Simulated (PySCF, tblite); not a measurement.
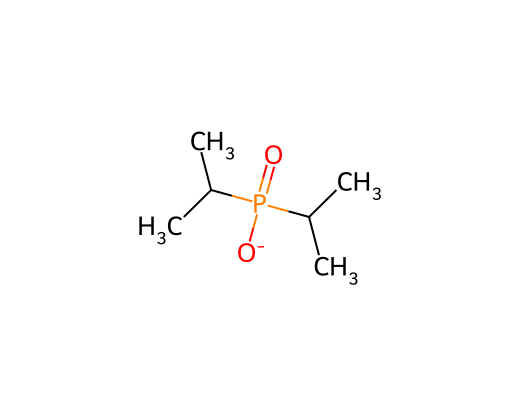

2D structure. State: charge −1, singlet.

Question: Give its SMILES.

Answer: CC(C)P(=O)([O-])C(C)C

Question: What is the molecular formula?

Answer: C6H14O2P, charge -1.

Question: An optimisation with GFN2-xTB gave a structure of which point group?

Answer: C2. Other conformers may differ.

The parts below concern this one geometry. Atoms keep their numbers from picture to picture. The geometry was computed by an optimisation with GFN2-xTB. A GFN2-xTB frequency run at this geometry shows a minimum.

## Geometry

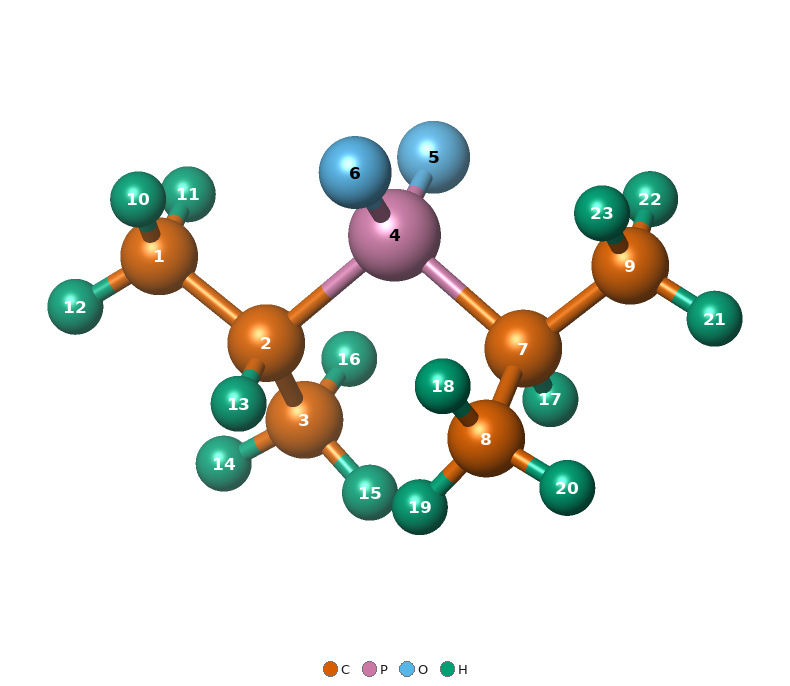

Numbered structure. A GFN2-xTB frequency run at this geometry shows a minimum.

Give these bond angles: C1–C2–H13, C2–C1–H10, C2–C1–H12, C2–C3–H16, C2–P4–O5, C2–P4–C7, C3–C2–P4, C3–C2–H13, C7–C8–H18, C7–C9–H21, C7–C9–H23, C9–C7–H17.

| angle | degrees |
| --- | --- |
| C1–C2–H13 | 109.1 |
| C2–C1–H10 | 109.1 |
| C2–C1–H12 | 112.4 |
| C2–C3–H16 | 108.7 |
| C2–P4–O5 | 108.6 |
| C2–P4–C7 | 101.7 |
| C3–C2–P4 | 111.9 |
| C3–C2–H13 | 110.6 |
| C7–C8–H18 | 108.7 |
| C7–C9–H21 | 112.5 |
| C7–C9–H23 | 109.0 |
| C9–C7–H17 | 109.1 |

## Charges

The questions are on IAO charges. A GFN2-xTB frequency run at this geometry shows a minimum. Properties computed with PBE0/pcSseg-1, gas phase (PySCF 2.14.0).

Question: Which atom carries the highest charge (most positive or least negative)?

Answer: P4 (1.70 e).

Question: And the lowest?

Answer: O5, O6 (−1.02 e).

Give the IAO charges atom by atom.

```json
{"atom": "C1", "value (e)": "−0.42"}
{"atom": "C2", "value (e)": "−0.36"}
{"atom": "C3", "value (e)": "−0.41"}
{"atom": "P4", "value (e)": "1.70"}
{"atom": "O5", "value (e)": "−1.02"}
{"atom": "O6", "value (e)": "−1.02"}
{"atom": "C7", "value (e)": "−0.36"}
{"atom": "C8", "value (e)": "−0.41"}
{"atom": "C9", "value (e)": "−0.42"}
{"atom": "H10", "value (e)": "0.15"}
{"atom": "H11", "value (e)": "0.14"}
{"atom": "H12", "value (e)": "0.10"}
{"atom": "H13", "value (e)": "0.11"}
{"atom": "H14", "value (e)": "0.10"}
{"atom": "H15", "value (e)": "0.12"}
{"atom": "H16", "value (e)": "0.14"}
{"atom": "H17", "value (e)": "0.11"}
{"atom": "H18", "value (e)": "0.15"}
{"atom": "H19", "value (e)": "0.12"}
{"atom": "H20", "value (e)": "0.10"}
{"atom": "H21", "value (e)": "0.10"}
{"atom": "H22", "value (e)": "0.15"}
{"atom": "H23", "value (e)": "0.14"}
```

## Bond orders

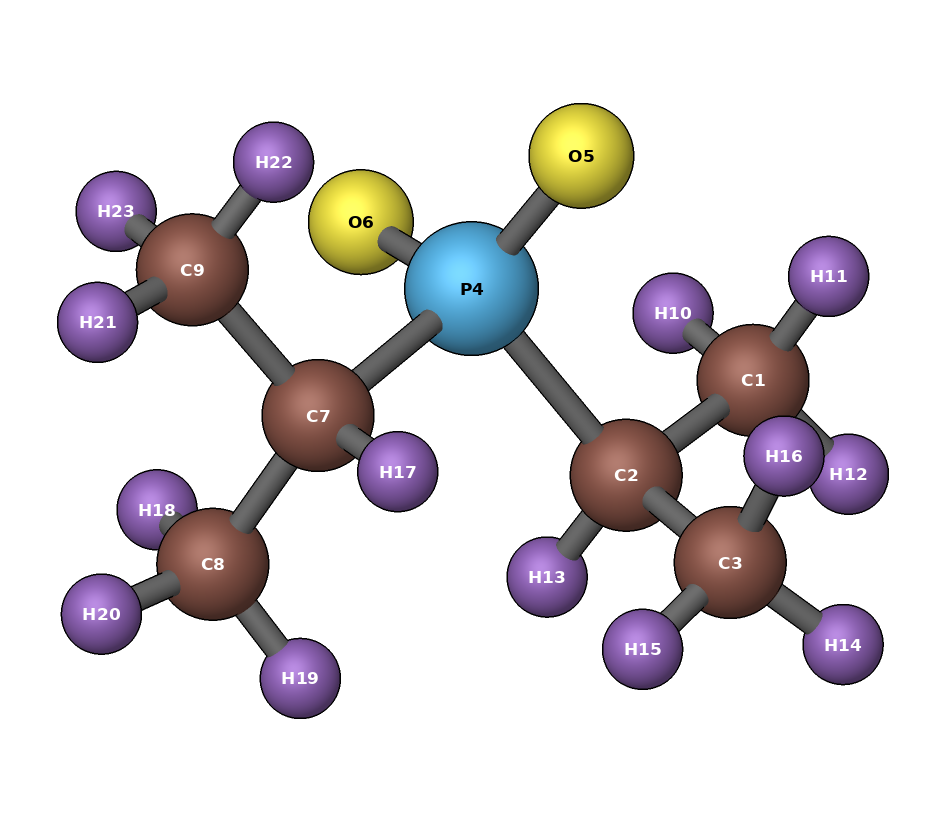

Every bond is drawn as one stick. A GFN2-xTB frequency run at this geometry shows a minimum. Level of theory: PBE0/pcSseg-1 (PySCF 2.14.0).

Question: Which bond between heavy atoms has the highest Mayer bond order?

Answer: P4–O5 and P4–O6, 1.67, at a length of 1.491 Å.

List the Mayer bond orders of C1–C2, C2–C3, C2–P4, P4–O5, P4–C7, C7–C8, C7–C9 (bonds between heavy atoms, one of each equivalent set). Atoms whose distances differ by more than 0.02 Å in this geometry are listed apart.

```
 bond  Mayer order  length (Å)
C1–C2         1.04       1.518
C2–C3         1.01       1.517
C2–P4         0.80       1.888
P4–O5         1.67       1.491
P4–C7         0.80       1.888
C7–C8         1.01       1.517
C7–C9         1.04       1.518
```

## Electronic properties

A GFN2-xTB frequency run at this geometry shows a minimum. Method: PBE0/pcSseg-1, gas phase (PySCF 2.14.0).

Question: Estimate the HOMO energy (Kohn–Sham orbital).

Answer: −1.93 eV.

The geometry is semi-empirical. Around P such bond lengths and angles can be off by a tenth of an ångström or more and by several degrees, and values that hang on the shape move with them.

Wall time with 23 atoms in the input: PBE0/pcSseg-1 NMR shielding in PySCF, 51 s, on one thread of Arm Neoverse V1. The hosts were shared, so the times are rough.
